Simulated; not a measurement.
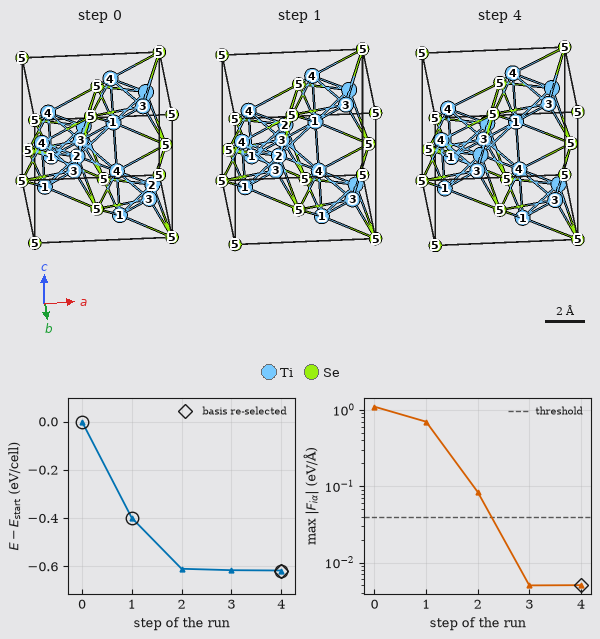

Frames of a relaxation of solid Ti$_{4}$Se (a generated structure, set up in F-43m) (coarse preliminary run), marked on the history of the run. A ball-and-stick model of the conventional cell (4 times the calculation's cell), seen from a free direction. Lengths and directions refer to the drawn axes.

Method: DFT PBE, scalar-relativistic, plane waves, PAW.

Input
```yaml
crystal:
  lattice:
    - [0.0, 3.58284296, 3.58284296]
    - [3.58284296, 0.0, 3.58284296]
    - [3.58284296, 3.58284296, 0.0]
  atoms:
    - { symbol: Ti, position: [0.63146488, 0.63146488, 0.63146488], spin: 1.0 }
    - { symbol: Ti, position: [0.63146488, 0.63146488, 0.10560537], spin: 1.0 }
    - { symbol: Ti, position: [0.63146488, 0.10560537, 0.63146488], spin: 1.0 }
    - { symbol: Ti, position: [0.10560537, 0.63146488, 0.63146488], spin: 1.0 }
    - { symbol: Se, position: [0.0, 0.0, 0.0] }
basis:
  ecutwfc: 420
kpoints:
  mp_grid: { grid: [4, 4, 4] }
hamiltonian:
  xc: pbe
scf:
  occupations: { method: gaussian, width: 0.1 }
  lower_state_search: "off"
output:
  forces: true
  stress: true
  eigenvalues: true
  populations: true
magnetization:
  spin_polarized: true
relax:
  adjacent_minimum: "off"
  f_tol: 0.04
  max_steps: 70
  cell: { stress_tol: 0.4 }
```

Launched with:
```bash
dft run input.yaml --threads 1 --pin off --max-ram 2560MiB --backend cpu --events-out ev --progress --plain --runs-dir out
```

Q: Describe the path.

A: Over 3 accepted moves (4 points after the start) the energy falls by 0.617 eV per cell of the calculation. The largest force component goes from 1.1 to 0.005 eV/Å. The pressure goes from 9.26 to 0.21 GPa. At 1 point the geometry stayed and the basis and grid were re-selected for the new cell (energy shift of 1.3 meV per cell of the calculation at most each time). The largest moves relative to the cell, 0.094 Å, are those of Ti1, Ti2, Ti3 and Ti4. Ti1 goes along [−1 1 −1]. Se stays in place. The volume changes by +12.0 %, with a = b = c 7.166 → 7.441 Å (+3.8 %). Some distances before and after: Ti1–Ti2 2.402 → 2.648 Å, Ti1–Se5 2.958 → 3.087 Å, Ti1–Ti2 (another image) 2.664 → 2.613 Å. The space group stays F-43m (No. 216). The program noted that the starting moments weren't kept. Energy changes below include the shifts from bases selected anew. From step 0 to 1: Ti atoms move most (0.02 Å), volume +7.0 %, energy −0.399 eV per cell of the calculation. From step 1 to 4: Ti atoms move most (0.07 Å), volume +4.6 %, energy −0.218 eV per cell of the calculation.

| step | E − E(0), meV/atom | largest force component, eV/Å | pressure, GPa | volume, Å³/atom | note |
| --- | --- | --- | --- | --- | --- |
| 0 | 0.00 | 1.1014 | 9.26 | 18.397 |  |
| 1 | -79.79 | 0.7002 | 3.76 | 19.689 |  |
| 2 | -121.91 | 0.0840 | 0.83 | 20.380 |  |
| 3 | -123.08 | 0.0050 | 0.19 | 20.599 |  |
| 4 | -123.34 | 0.0050 | 0.21 | 20.599 | same geometry, new basis |

Time and hardware: the PBE cell relaxation behind this (5 atoms in its input) needed 51 s on one thread of Arm Neoverse V2, with a peak memory of 0.37 GiB. The host was shared, and the program was a development build.
